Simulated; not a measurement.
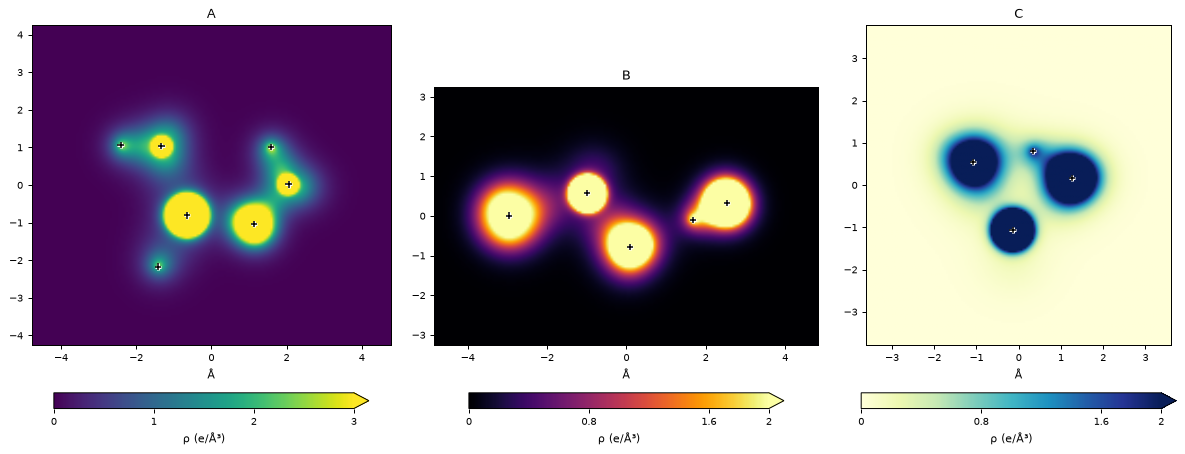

The total electron density of 3 systems, each on a plane through atoms (crosses mark nuclei in the plane).

Computed with RKS PBE0-D4/def2-TZVPP.

System 1: AlF$_{2}$H$_{4}$NO, the plane of atoms O2, Al1 and H5. A transition-state structure; geometry: PBE0-D4/def2-TZVP.

```xyz
9

Al   -0.5957   -0.6807    0.1051
O    -0.8194    1.0551   -0.5678
F    -1.0394   -1.8249   -0.9942
F    -1.2454   -0.7339    1.6248
H     0.2876    0.9811   -0.3600
N     1.1836   -0.0996    0.0396
H    -1.2868    1.7409   -0.0851
H     1.6992    0.0190    0.9009
H     1.8163   -0.4571   -0.6630
```

System 2: C$_{2}$H$_{7}$GaO, the plane of atoms C2, Ga1 and H6. The reactant side of a reaction path; geometry: PBE0-D4/def2-TZVP.

```yaml
atoms:
  - { symbol: Ga, position_ang: [-0.1791, -0.2823, 1.2843] }
  - { symbol: C, position_ang: [1.6380, -0.3394, 0.5475] }
  - { symbol: O, position_ang: [-1.5090, 0.1543, 0.1688] }
  - { symbol: C, position_ang: [-1.3340, 0.4554, -1.1866] }
  - { symbol: H, position_ang: [-0.2879, 0.3911, -1.5180] }
  - { symbol: H, position_ang: [-0.6977, -0.5644, 2.7273] }
  - { symbol: H, position_ang: [2.3752, -0.5511, 1.3226] }
  - { symbol: H, position_ang: [1.8908, 0.6132, 0.0760] }
  - { symbol: H, position_ang: [1.7107, -1.1147, -0.2195] }
  - { symbol: H, position_ang: [-1.9204, -0.2343, -1.8053] }
  - { symbol: H, position_ang: [-1.6866, 1.4722, -1.3970] }
```

System 3: ClH$_{4}$NSi···HF, the plane of atoms Cl5, Si1 and N7. The product side of a reaction path; geometry: PBE0-D4/def2-TZVP.

```yaml
atoms:
  - { symbol: Si, position_ang: [-0.4453, 0.9387, -0.1577] }
  - { symbol: F, position_ang: [-0.6331, -2.5838, -0.0726] }
  - { symbol: H, position_ang: [-0.8827, 0.7355, -1.5516] }
  - { symbol: H, position_ang: [-1.5326, 0.8278, 0.8330] }
  - { symbol: Cl, position_ang: [0.3257, 2.8411, -0.0211] }
  - { symbol: H, position_ang: [-0.1253, -1.7879, 0.0350] }
  - { symbol: N, position_ang: [0.7197, -0.2937, 0.2075] }
  - { symbol: H, position_ang: [1.5030, -0.3695, -0.4297] }
  - { symbol: H, position_ang: [1.0706, -0.3081, 1.1573] }
```

> Match each panel to its system.

Panel A is system 2, C$_{2}$H$_{7}$GaO: the plane holds Ga, C, O and H. C–O (1.40 Å): ρ at the midpoint is about 2.1 e/Å³, with its minimum of 1.8 e/Å³ about 0.5 Å from C. Panel B is system 3, ClH$_{4}$NSi···HF: the plane holds Si, F, Cl, H and N. N7···H6 (1.73 Å): the density falls to about 0.34 e/Å³ on the way; a closed-shell contact with the geometry of a hydrogen bond. Panel C is system 1, AlF$_{2}$H$_{4}$NO: the plane holds Al, O, H and N. Al1···H5 (1.94 Å): the density falls to about 0.31 e/Å³ on the way.

Cost: 3 timed runs behind this (PBE0-D4/def2-TZVPP; inputs of 9 to 11 atoms) took 1.6 to 2.3 s of wall time each, on 4 threads of various Arm Neoverse and Intel Xeon processors. Launch command: `dft run in.yaml --threads 4 --pin off --events-out ev --progress --plain --max-ram 9574MiB`. The hosts were shared with other jobs. The program was a development build.
